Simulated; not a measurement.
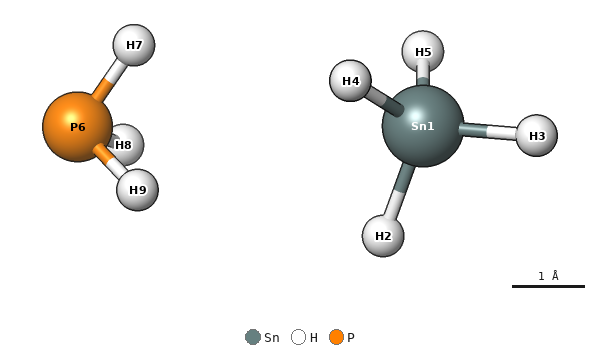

The input geometry (ball-and-stick view, seen at a tilt; atoms are numbered from 1 in the order of the input). Sticks mark near contacts. Bond lengths as drawn: H–P 1.42 Å and H–Sn 1.70 Å.

## Run report: SnPH7, nudged elastic band

SnPH7, computed with RKS BHLYP/def2-SVP.

It belongs to a series of runs on one base structure; here: band between the two ends. Figures and captions count atoms from 1; the log counts them from 0 in places.

## Input
```yaml
crystal:
  periodic: [false, false, false]
  atoms:
    - { symbol: Sn, position_ang: [0.624026, -0.151714, -0.288728] }
    - { symbol: H, position_ang: [0.805311, -0.246328, 1.403346] }
    - { symbol: H, position_ang: [2.136527, 0.170552, -1.005745] }
    - { symbol: H, position_ang: [-0.466658, 1.09902, -0.677072] }
    - { symbol: H, position_ang: [0.021516, -1.632633, -0.878938] }
    - { symbol: P, position_ang: [-3.69839, 0.021698, 2.00097] }
    - { symbol: H, position_ang: [-3.510531, -0.0383, 0.59717] }
    - { symbol: H, position_ang: [-3.125126, -1.254315, 2.233671] }
    - { symbol: H, position_ang: [-2.487177, 0.719921, 2.235527] }
basis:
  gaussian: { orbitals: def2-SVP }
hamiltonian:
  xc: { name: BHLYP }
neb:
  order_check: false
  images: 7
  f_tol: 0.03
  max_iterations: 60
  final_atoms:
    - { symbol: Sn, position_ang: [-0.57470371, -0.21045174, -0.7112559] }
    - { symbol: H, position_ang: [0.09641921, 0.50160002, 3.7131691] }
    - { symbol: H, position_ang: [0.89820262, -0.04462436, 0.13318584] }
    - { symbol: H, position_ang: [-0.71307221, 1.03980283, -1.86440051] }
    - { symbol: H, position_ang: [-0.60292625, -1.72050936, -1.50884426] }
    - { symbol: P, position_ang: [-2.47079638, 0.03121942, 0.94257976] }
    - { symbol: H, position_ang: [-3.4679601, -0.36831957, 0.01758334] }
    - { symbol: H, position_ang: [-2.30687287, -1.26986824, 1.48046892] }
    - { symbol: H, position_ang: [-0.55879231, 0.72905201, 3.4177147] }
  initial_path:
    images:
      - { positions_ang: [[0.624026, -0.151714, -0.288728], [0.805311, -0.246328, 1.403346], [2.136527, 0.170552, -1.005745], [-0.466658, 1.09902, -0.677072], [0.021516, -1.632633, -0.878938], [-3.69839, 0.021698, 2.00097], [-3.510531, -0.0383, 0.59717], [-3.125126, -1.254315, 2.233671], [-2.487177, 0.719921, 2.235527]] }
      - { positions_ang: [[0.46451529, -0.11406223, -0.22250546], [0.6146292, -0.20566558, 1.56845031], [2.00489106, 0.12360831, -0.91645181], [-0.55333537, 1.18915396, -0.63891827], [-0.20484821, -1.56873076, -0.8178884], [-3.42576192, 0.02296739, 1.73045045], [-3.48727752, -0.23063164, 0.47378174], [-3.00174428, -1.05370038, 2.23914293], [-2.11157024, 0.52496193, 2.2041395]] }
      - { positions_ang: [[0.30500457, -0.07641045, -0.15628293], [0.42394739, -0.16500316, 1.73355462], [1.87325511, 0.07666463, -0.82715861], [-0.64001274, 1.27928791, -0.60076454], [-0.43121242, -1.50482852, -0.7568388], [-3.15313385, 0.02423679, 1.45993091], [-3.46402404, -0.42296329, 0.35039349], [-2.87836256, -0.85308576, 2.24461487], [-1.73596348, 0.33000287, 2.172752]] }
      - { positions_ang: [[0.14549386, -0.03875868, -0.09006039], [0.23326559, -0.12434074, 1.89865893], [1.74161917, 0.02972094, -0.73786542], [-0.72669011, 1.36942187, -0.56261081], [-0.65757663, -1.44092628, -0.6957892], [-2.88050577, 0.02550618, 1.18941136], [-3.44077055, -0.61529493, 0.22700523], [-2.75498084, -0.65247115, 2.2500868], [-1.36035671, 0.1350438, 2.1413645]] }
      - { positions_ang: [[-0.01401685, -0.00110691, -0.02383785], [0.04258379, -0.08367832, 2.06376324], [1.60998322, -0.01722275, -0.64857222], [-0.81336748, 1.45955582, -0.52445708], [-0.88394084, -1.37702404, -0.63473961], [-2.6078777, 0.02677557, 0.91889182], [-3.41751707, -0.80762658, 0.10361697], [-2.63159912, -0.45185653, 2.25555873], [-0.98474995, -0.05991526, 2.109977]] }
      - { positions_ang: [[-0.15418857, -0.05344312, -0.19569236], [0.05604264, 0.06264126, 2.47611471], [1.43203807, -0.02407315, -0.45313271], [-0.78829366, 1.35461757, -0.85944294], [-0.81368719, -1.46289537, -0.85326577], [-2.57360737, 0.02788653, 0.9248138], [-3.43012783, -0.69779983, 0.08210856], [-2.55041756, -0.65635946, 2.06178628], [-0.87826054, 0.13732656, 2.43691143]] }
      - { positions_ang: [[-0.29436028, -0.10577933, -0.36754687], [0.0695015, 0.20896085, 2.88846617], [1.25409292, -0.03092356, -0.25769319], [-0.76321984, 1.24967932, -1.19442879], [-0.74343355, -1.5487667, -1.07179193], [-2.53933704, 0.0289975, 0.93073579], [-3.44273859, -0.58797307, 0.06060015], [-2.46923599, -0.86086238, 1.86801383], [-0.77177113, 0.33456837, 2.76384585]] }
      - { positions_ang: [[-0.43453199, -0.15811554, -0.53940139], [0.08296035, 0.35528043, 3.30081764], [1.07614777, -0.03777396, -0.06225368], [-0.73814603, 1.14474108, -1.52941465], [-0.6731799, -1.63463803, -1.2903181], [-2.50506671, 0.03010846, 0.93665777], [-3.45534935, -0.47814632, 0.03909175], [-2.38805443, -1.06536531, 1.67424137], [-0.66528172, 0.53181019, 3.09078028]] }
      - { positions_ang: [[-0.57470371, -0.21045174, -0.7112559], [0.09641921, 0.50160002, 3.7131691], [0.89820262, -0.04462436, 0.13318584], [-0.71307221, 1.03980283, -1.86440051], [-0.60292625, -1.72050936, -1.50884426], [-2.47079638, 0.03121942, 0.94257976], [-3.4679601, -0.36831957, 0.01758334], [-2.30687287, -1.26986824, 1.48046892], [-0.55879231, 0.72905201, 3.4177147]] }
```

Command:
```bash
dft run input.yaml --threads 1 --pin off --max-ram 2048MiB --backend cpu --events-out ev --progress --plain --runs-dir out
```

## Log
```
Engine: dft, x86_64-unknown-linux-gnu
Functional definition: BHLYP
  parameter a = 0.5
  exchange = (1 - a)*b88_x + a*exact_x
  correlation = lyp_c
927 factors; integrals over basis functions are off by at most 3.5e-4 eV
mean field evaluation 1: about -15227.4151 eV, gradient 8.2e0 eV
mean field evaluation 2: about -15227.6361 eV, gradient 3.5e0 eV
mean field evaluation 4: about -15227.6699 eV, gradient 7.4e-2 eV
mean field evaluation 8: about -15227.6698 eV, gradient 8.7e-4 eV
mean field -15227.66975943 eV, -559.6065419738 hartree, gradient 2.2e-5 eV, S^2 0.000000; 0 other end points of the search recorded, 0 dependent functions left out
the calculation of the forces begins
reference -15227.66995604 eV, -559.6065491992 hartree; 22, 22 occupied and 57, 57 virtual orbitals, 927 factors
930 factors; integrals over basis functions are off by at most 4.4e-4 eV
mean field evaluation 16: about -15227.6390 eV, gradient 1.1e-1 eV
mean field -15227.63874519 eV, -559.6054022215 hartree, gradient 9.6e-6 eV, S^2 0.000000; 0 other end points of the search recorded, 0 dependent functions left out
[... from here on the field's lines of each further geometry are left out, up to the last ...]
NEB iter   1: max|band force component| = 9.360e0 eV/Å  barrier→ = 5.2267 eV  barrier← = 5.1957 eV  Δτ_max = 0.2000 Å  (229 SCF iters)
NEB iter   2: max|band force component| = 5.429e0 eV/Å  barrier→ = 4.0387 eV  barrier← = 4.0077 eV  Δτ_max = 0.2000 Å  (190 SCF iters)
NEB iter   3: max|band force component| = 3.394e0 eV/Å  barrier→ = 3.4378 eV  barrier← = 3.4068 eV  Δτ_max = 0.2000 Å  (173 SCF iters)
NEB iter   4: max|band force component| = 1.300e0 eV/Å  barrier→ = 3.0549 eV  barrier← = 3.0239 eV  Δτ_max = 0.1573 Å  (163 SCF iters)
NEB iter   5: max|band force component| = 1.030e0 eV/Å  barrier→ = 2.7880 eV  barrier← = 2.7569 eV  CI = image 4  Δτ_max = 0.2000 Å  (159 SCF iters)
NEB iter   6: max|band force component| = 1.494e0 eV/Å  barrier→ = 2.9655 eV  barrier← = 2.9345 eV  CI = image 4  Δτ_max = 0.1025 Å  (156 SCF iters)
NEB iter   7: max|band force component| = 1.181e0 eV/Å  barrier→ = 3.2788 eV  barrier← = 3.2478 eV  CI = image 4  Δτ_max = 0.2000 Å  (156 SCF iters)
NEB iter   8: max|band force component| = 4.356e0 eV/Å  barrier→ = 3.3307 eV  barrier← = 3.2997 eV  CI = image 4  Δτ_max = 0.0999 Å  (162 SCF iters)
NEB iter   9: max|band force component| = 1.067e0 eV/Å  barrier→ = 3.2858 eV  barrier← = 3.2548 eV  CI = image 4  Δτ_max = 0.2000 Å  (157 SCF iters)
NEB iter  10: max|band force component| = 4.146e-1 eV/Å  barrier→ = 3.2695 eV  barrier← = 3.2385 eV  CI = image 4  Δτ_max = 0.1996 Å  (161 SCF iters)
NEB iter  11: max|band force component| = 3.723e-1 eV/Å  barrier→ = 3.2526 eV  barrier← = 3.2216 eV  CI = image 4  Δτ_max = 0.2000 Å  (164 SCF iters)
NEB iter  12: max|band force component| = 3.868e-1 eV/Å  barrier→ = 3.2297 eV  barrier← = 3.1987 eV  CI = image 4  Δτ_max = 0.1000 Å  (165 SCF iters)
NEB iter  13: max|band force component| = 3.247e-1 eV/Å  barrier→ = 3.2086 eV  barrier← = 3.1776 eV  CI = image 4  Δτ_max = 0.0999 Å  (161 SCF iters)
NEB iter  14: max|band force component| = 1.988e-1 eV/Å  barrier→ = 3.1931 eV  barrier← = 3.1621 eV  CI = image 4  Δτ_max = 0.1000 Å  (161 SCF iters)
NEB iter  15: max|band force component| = 1.561e-1 eV/Å  barrier→ = 3.1793 eV  barrier← = 3.1483 eV  CI = image 4  Δτ_max = 0.0997 Å  (155 SCF iters)
NEB iter  16: max|band force component| = 1.377e-1 eV/Å  barrier→ = 3.1668 eV  barrier← = 3.1358 eV  CI = image 4  Δτ_max = 0.0997 Å  (156 SCF iters)
NEB iter  17: max|band force component| = 1.789e-1 eV/Å  barrier→ = 3.1563 eV  barrier← = 3.1252 eV  CI = image 4  Δτ_max = 0.0500 Å  (156 SCF iters)
NEB iter  18: max|band force component| = 1.723e-1 eV/Å  barrier→ = 3.1516 eV  barrier← = 3.1205 eV  CI = image 4  Δτ_max = 0.0500 Å  (153 SCF iters)
NEB iter  19: max|band force component| = 1.309e-1 eV/Å  barrier→ = 3.1474 eV  barrier← = 3.1163 eV  CI = image 4  Δτ_max = 0.0500 Å  (152 SCF iters)
NEB iter  20: max|band force component| = 8.040e-2 eV/Å  barrier→ = 3.1436 eV  barrier← = 3.1126 eV  CI = image 4  Δτ_max = 0.0501 Å  (153 SCF iters)
NEB iter  21: max|band force component| = 7.771e-2 eV/Å  barrier→ = 3.1408 eV  barrier← = 3.1098 eV  CI = image 4  Δτ_max = 0.0500 Å  (161 SCF iters)
NEB iter  22: max|band force component| = 9.137e-2 eV/Å  barrier→ = 3.1384 eV  barrier← = 3.1074 eV  CI = image 4  Δτ_max = 0.0250 Å  (153 SCF iters)
NEB iter  23: max|band force component| = 8.531e-2 eV/Å  barrier→ = 3.1375 eV  barrier← = 3.1065 eV  CI = image 4  Δτ_max = 0.0250 Å  (147 SCF iters)
NEB iter  24: max|band force component| = 8.098e-2 eV/Å  barrier→ = 3.1369 eV  barrier← = 3.1058 eV  CI = image 4  Δτ_max = 0.0250 Å  (148 SCF iters)
NEB iter  25: max|band force component| = 6.050e-2 eV/Å  barrier→ = 3.1365 eV  barrier← = 3.1055 eV  CI = image 4  Δτ_max = 0.0500 Å  (148 SCF iters)
NEB iter  26: max|band force component| = 4.267e-2 eV/Å  barrier→ = 3.1364 eV  barrier← = 3.1054 eV  CI = image 4  Δτ_max = 0.0501 Å  (151 SCF iters)
NEB iter  27: max|band force component| = 6.985e-2 eV/Å  barrier→ = 3.1364 eV  barrier← = 3.1054 eV  CI = image 4  Δτ_max = 0.0250 Å  (156 SCF iters)
NEB iter  28: max|band force component| = 6.392e-2 eV/Å  barrier→ = 3.1364 eV  barrier← = 3.1053 eV  CI = image 4  Δτ_max = 0.0250 Å  (147 SCF iters)
NEB iter  29: max|band force component| = 4.248e-2 eV/Å  barrier→ = 3.1363 eV  barrier← = 3.1053 eV  CI = image 4  Δτ_max = 0.0250 Å  (141 SCF iters)
NEB iter  30: max|band force component| = 3.585e-2 eV/Å  barrier→ = 3.1363 eV  barrier← = 3.1053 eV  CI = image 4  Δτ_max = 0.0250 Å  (137 SCF iters)
the calculation of the forces begins
reference -15227.62803542 eV, -559.6050086446 hartree; 22, 22 occupied and 57, 57 virtual orbitals, 925 factors
929 factors; integrals over basis functions are off by at most 5.5e-4 eV
mean field -15224.53343688 eV, -559.4912842459 hartree, gradient 7.4e-5 eV, S^2 0.000000; 1 other end points of the search recorded, 0 dependent functions left out
the calculation of the forces begins
reference -15224.53361956 eV, -559.4912909592 hartree; 22, 22 occupied and 57, 57 virtual orbitals, 929 factors
NEB iter  31: max|band force component| = 2.870e-2 eV/Å  barrier→ = 3.1363 eV  barrier← = 3.1053 eV  CI = image 4  Δτ_max = 0.0000 Å  (291 SCF iters)
```

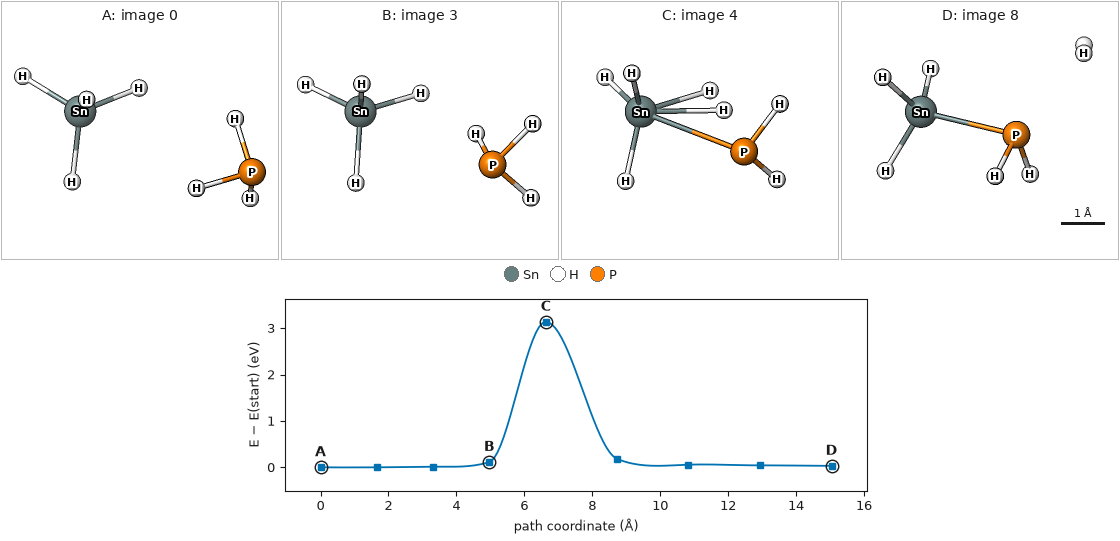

Images of the last band (counted from 0; ball-and-stick, seen at a tilt) above the energy along the path; the line is a cubic interpolation that uses the forces. The highest image is number 4, 3.136 eV above the start and 3.105 eV above the end (the climbing image); the end lies 0.031 eV above the start. The path is 15.05 Å long. The band converged in 31 iterations.

```
Total energy: -15224.53361956 eV, -559.4912909592 hartree
Atom 0 at    -0.125950     0.100359    -0.192082 Å, force     0.000487     0.001105     0.000367 eV/Å
Atom 1 at    -0.138046    -0.598125     1.691901 Å, force     0.000612     0.001184     0.000069 eV/Å
Atom 2 at     1.596381    -0.021685    -0.048063 Å, force     0.000365    -0.000678    -0.000174 eV/Å
Atom 3 at    -0.508895     1.748632    -0.307737 Å, force     0.000248    -0.000632     0.000094 eV/Å
Atom 4 at    -0.631301    -1.062941    -1.316855 Å, force    -0.000673    -0.000602    -0.000143 eV/Å
Atom 5 at    -2.901922    -0.131524     0.835857 Å, force     0.000341    -0.000084    -0.000572 eV/Å
Atom 6 at    -3.012841    -1.428628     1.401988 Å, force    -0.000245    -0.000760    -0.000737 eV/Å
Atom 7 at    -2.908477     0.546081     2.083188 Å, force    -0.000112    -0.000101     0.001352 eV/Å
Atom 8 at    -1.069451    -0.464268     1.472005 Å, force    -0.001023     0.000567    -0.000256 eV/Å
Dipole moment:     0.613058     0.028052    -0.163410 e Å
this run last wrote the band of iteration 31 to [file]
```

## The last band as extended XYZ (Å, eV, eV/Å)
```
9
Properties=species:S:1:pos:R:3:forces:R:3 image=0 energy=-15227.66976
Sn    0.6240   -0.1517   -0.2887    0.0002  -0.0031  -0.0033
H     0.8053   -0.2463    1.4033   -0.0007   0.0039  -0.0014
H     2.1365    0.1706   -1.0057    0.0003   0.0007   0.0016
H    -0.4667    1.0990   -0.6771    0.0030   0.0019   0.0023
H     0.0215   -1.6326   -0.8789   -0.0039  -0.0021   0.0018
P    -3.6984    0.0217    2.0010    0.0262  -0.0205  -0.0062
H    -3.5105   -0.0383    0.5972   -0.0014   0.0039   0.0122
H    -3.1251   -1.2543    2.2337   -0.0097   0.0209  -0.0033
H    -2.4872    0.7199    2.2355   -0.0139  -0.0056  -0.0037
9
Properties=species:S:1:pos:R:3:forces:R:3 image=1 energy=-15227.67015
Sn    0.6404   -0.0575   -0.2587   -0.0006   0.0001  -0.0007
H     0.8193   -0.5402    1.3658    0.0008  -0.0013   0.0019
H     2.1712    0.0028   -1.0059   -0.0004   0.0000  -0.0002
H    -0.0806    1.4860   -0.3164   -0.0008  -0.0006   0.0014
H    -0.3490   -1.1764   -1.0796   -0.0007  -0.0008   0.0008
P    -3.7597   -0.0919    1.8274   -0.0095  -0.0008   0.0009
H    -3.4135   -0.9248    0.7346    0.0018   0.0003  -0.0036
H    -3.0139   -0.8440    2.7680    0.0078  -0.0012   0.0007
H    -2.7147    0.8338    1.5850    0.0016   0.0043  -0.0013
9
Properties=species:S:1:pos:R:3:forces:R:3 image=2 energy=-15227.65676
Sn    0.7464    0.0626   -0.3276    0.0018  -0.0004  -0.0001
H     0.8173   -0.5880    1.2466    0.0030   0.0002  -0.0014
H     2.3142    0.1169   -0.9927    0.0031  -0.0003  -0.0020
H     0.0994    1.6378   -0.2588    0.0029   0.0002  -0.0008
H    -0.2529   -0.9187   -1.2991    0.0019   0.0000  -0.0005
P    -3.7440   -0.1119    1.5149   -0.0067   0.0009   0.0019
H    -3.5843   -1.5131    1.3786    0.0001  -0.0021  -0.0002
H    -3.7421   -0.1505    2.9312   -0.0025  -0.0017   0.0045
H    -2.3546    0.1530    1.4272   -0.0036   0.0034  -0.0014
9
Properties=species:S:1:pos:R:3:forces:R:3 image=3 energy=-15227.55478
Sn    0.4341    0.1004   -0.2012    0.0921  -0.0079   0.0036
H     0.3740   -0.5828    1.3623    0.0857   0.0174  -0.0509
H     2.0679    0.2008   -0.6570    0.0873   0.0360  -0.0983
H    -0.2727    1.6520   -0.1672    0.0415  -0.0258   0.0055
H    -0.4303   -0.8936   -1.2839    0.0441   0.0090   0.0173
P    -3.1183   -0.2293    1.1331   -0.0306  -0.0154   0.0353
H    -3.5622   -1.4998    1.5686   -0.1016  -0.0125   0.0377
H    -3.4117    0.4291    2.3502   -0.0989  -0.0041   0.0412
H    -1.7815   -0.4889    1.5154   -0.1196   0.0033   0.0086
9
Properties=species:S:1:pos:R:3:forces:R:3 image=4 energy=-15224.53344
Sn   -0.1260    0.1004   -0.1921    0.0005   0.0011   0.0004
H    -0.1380   -0.5981    1.6919    0.0006   0.0012   0.0001
H     1.5964   -0.0217   -0.0481    0.0004  -0.0007  -0.0002
H    -0.5089    1.7486   -0.3077    0.0002  -0.0006   0.0001
H    -0.6313   -1.0629   -1.3169   -0.0007  -0.0006  -0.0001
P    -2.9019   -0.1315    0.8359    0.0003  -0.0001  -0.0006
H    -3.0128   -1.4286    1.4020   -0.0002  -0.0008  -0.0007
H    -2.9085    0.5461    2.0832   -0.0001  -0.0001   0.0014
H    -1.0695   -0.4643    1.4720   -0.0010   0.0006  -0.0003
9
Properties=species:S:1:pos:R:3:forces:R:3 image=5 energy=-15227.48763
Sn   -0.5947    0.1123   -0.5336   -0.0696   0.0088  -0.0495
H     0.0361   -0.6198    2.6040    0.0382  -0.0325   0.1395
H     0.8465   -0.0365    0.3731   -0.1293  -0.0097   0.0593
H    -0.6118    1.6777   -1.2086   -0.0043   0.0090  -0.1060
H    -0.5670   -1.0952   -1.7374   -0.0045   0.0339  -0.0939
P    -2.8670   -0.1317    0.5790    0.0008   0.0008  -0.0519
H    -2.6046   -1.3257    1.2958    0.0575   0.0115  -0.0465
H    -2.6243    0.7133    1.6894    0.0614   0.0188  -0.0216
H    -0.7136   -0.6065    2.5586    0.0498  -0.0406   0.1706
9
Properties=species:S:1:pos:R:3:forces:R:3 image=6 energy=-15227.61301
Sn   -0.7609    0.0836   -0.8755    0.0019  -0.0011   0.0034
H     0.4709   -0.5008    3.6478   -0.0016  -0.0001  -0.0018
H     0.5202    0.3339    0.2253    0.0028  -0.0090  -0.0022
H    -0.7491    1.3320   -2.0389    0.0007   0.0066   0.0068
H    -0.5502   -1.4161   -1.6622   -0.0022   0.0013  -0.0092
P    -3.0120    0.0654    0.2822   -0.0071  -0.0067  -0.0189
H    -2.8364   -1.2451    0.7917    0.0095  -0.0114   0.0171
H    -2.5303    0.6888    1.4598   -0.0037   0.0203   0.0036
H    -0.2528   -0.6539    3.7899   -0.0002   0.0000   0.0012
9
Properties=species:S:1:pos:R:3:forces:R:3 image=7 energy=-15227.62785
Sn   -0.6644   -0.0246   -0.7138   -0.0004   0.0018   0.0008
H     0.3404    0.0354    3.3491    0.0015   0.0007   0.0018
H     0.5944    0.7604    0.1304   -0.0006   0.0021  -0.0011
H    -0.8293    0.6777   -2.2605   -0.0010  -0.0026   0.0000
H    -0.2815   -1.6804   -0.8854    0.0004  -0.0002   0.0036
P    -2.8143    0.3460    0.5625    0.0108  -0.0236   0.0262
H    -3.4947   -0.7244   -0.0715   -0.0005   0.0074  -0.0023
H    -2.4032   -0.4427    1.6684   -0.0112   0.0150  -0.0273
H    -0.1480   -0.2595    3.8409    0.0010  -0.0006  -0.0017
9
Properties=species:S:1:pos:R:3:forces:R:3 image=8 energy=-15227.63875
Sn   -0.5747   -0.2105   -0.7113   -0.0044  -0.0087  -0.0025
H     0.0964    0.5016    3.7132   -0.0086   0.0047  -0.0002
H     0.8982   -0.0446    0.1332   -0.0013  -0.0001  -0.0012
H    -0.7131    1.0398   -1.8644    0.0000   0.0014   0.0023
H    -0.6029   -1.7205   -1.5088    0.0023  -0.0005  -0.0041
P    -2.4708    0.0312    0.9426    0.0004   0.0084   0.0094
H    -3.4680   -0.3683    0.0176    0.0010  -0.0005  -0.0037
H    -2.3069   -1.2699    1.4805    0.0035  -0.0027  -0.0035
H    -0.5588    0.7291    3.4177    0.0070  -0.0021   0.0034
```

## Summary

| quantity | value |
| --- | --- |
| outcome | converged |
| highest image above the start | 3.136 eV |
| highest image above the end | 3.105 eV |
| hardware | 1 thread of Intel Xeon @ 2.50GHz (Skylake/Cascade Lake), 32 GiB of memory available, shared host |
| wall time | 15 min |
| peak memory | 0.21 GiB |

## Notes

Whether the highest image is a saddle point, and of what order, was not checked.
